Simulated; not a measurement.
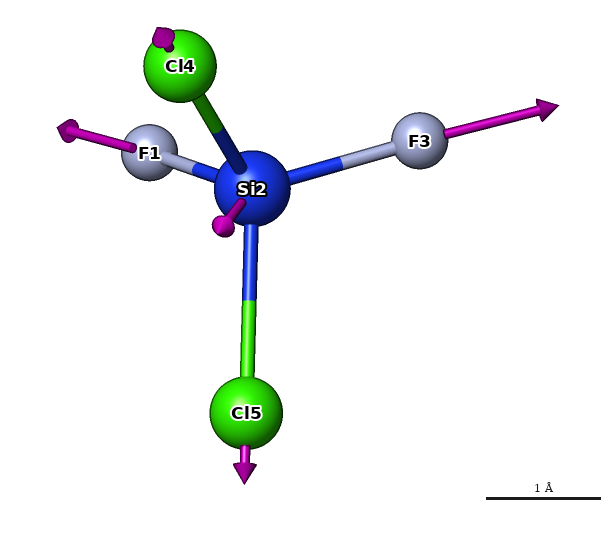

Arrows show the forces on the atoms, 7 Å of arrow for 1 eV/Å; forces under a tenth of the largest aren't drawn. Level of theory: ωB97M-V/def2-TZVPP.

List the force components in the frame of the picture (x right, y up, z towards the viewer), in eV/Å.

```csv
atom,Fx,Fy,Fz
F1,−0.10,0.03,−0.11
Si2,−0.03,−0.04,0.09
F3,0.14,0.04,−0.02
Cl4,−0.02,0.03,0.04
Cl5,0.00,−0.05,0.01
```

The wB97M-V/def2-TZVPP single point behind this (5 atoms in its input) needed 10 s on 2 threads of AMD EPYC 7R13. The host was shared, so the time is rough. The program was a development build.
